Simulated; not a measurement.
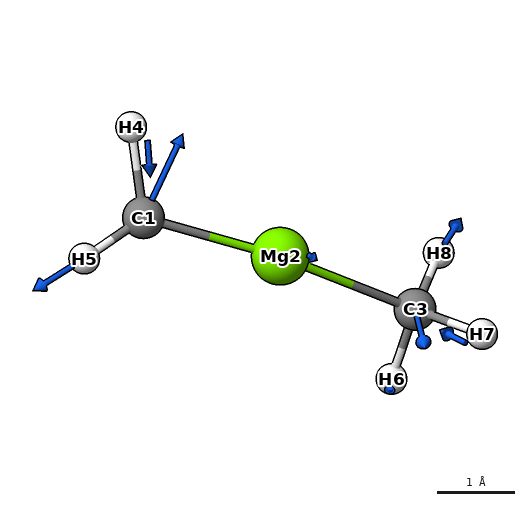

Arrows show the forces on the atoms, 0.2 Å of arrow for 1 eV/Å; forces under a tenth of the largest aren't drawn. The species has charge −1 and is a spin singlet. Level of theory: ωB97M-V/def2-TZVPPD.

List the force components in the frame of the picture (x right, y up, z towards the viewer), in eV/Å.

| atom | Fx | Fy | Fz |
| --- | --- | --- | --- |
| C1 | 2.07 | 4.41 | −0.78 |
| Mg2 | 0.65 | −0.39 | −0.41 |
| C3 | 0.51 | −2.00 | 4.56 |
| H4 | 0.19 | −2.50 | −0.35 |
| H5 | −2.69 | −1.69 | 1.33 |
| H6 | −0.07 | −0.45 | −0.63 |
| H7 | −1.77 | 0.88 | −1.83 |
| H8 | 1.11 | 1.73 | −1.90 |

Cost: the wB97M-V/def2-TZVPPD run behind this (8 atoms in its input) took 13 s of wall time on 2 threads of Arm Neoverse V1. The host was shared, and the program was a development build.
